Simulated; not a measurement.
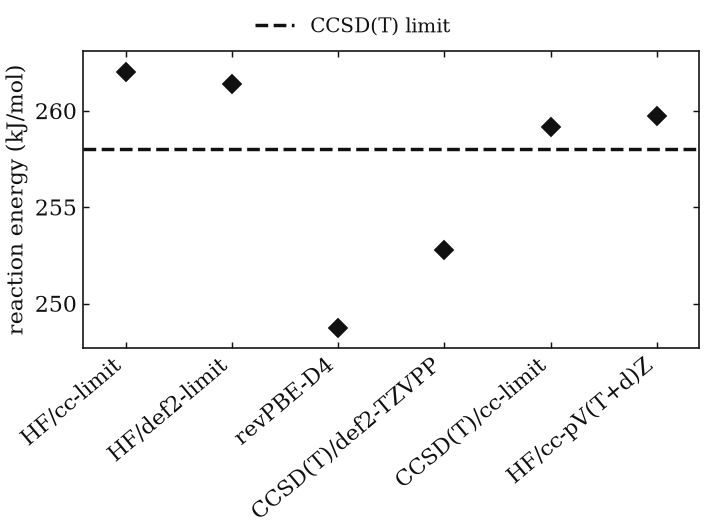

Electronic reaction energy of SiH₄ ([SiH4]) → H₂ ([H][H]) + SiH₂ ([SiH2]) [singlet] (SMILES in brackets) at several levels (functionals in def2-TZVPP unless a basis is named), isolated molecules at PBE0-D4 triple-zeta geometries, minima by their frequencies, no zero-point or thermal terms. The line is frozen-core CCSD(T) at the basis limit (scheme: direct). The distance of CCSD(T)/def2-TZVPP to the limit includes basis error. The limit lies 5.3 kJ/mol from CCSD(T)/def2-TZVPP, so the line itself is uncertain by a part of that.

Q: Which level comes closest to the line (CCSD(T) limit), and which misses most?

A: Closest CCSD(T)/cc-limit (259.2 kJ/mol), against 258.0 kJ/mol; farthest revPBE-D4 (248.8 kJ/mol).

Q: Give the values.

A:
```
             level  kJ/mol  less CCSD(T) limit
       HF/cc-limit   262.0                 4.0
     HF/def2-limit   261.4                 3.4
         revPBE-D4   248.8                −9.3
CCSD(T)/def2-TZVPP   252.8                −5.3
  CCSD(T)/cc-limit   259.2                 1.1
    HF/cc-pV(T+d)Z   259.8                 1.7
     CCSD(T) limit   258.0                 0.0
```
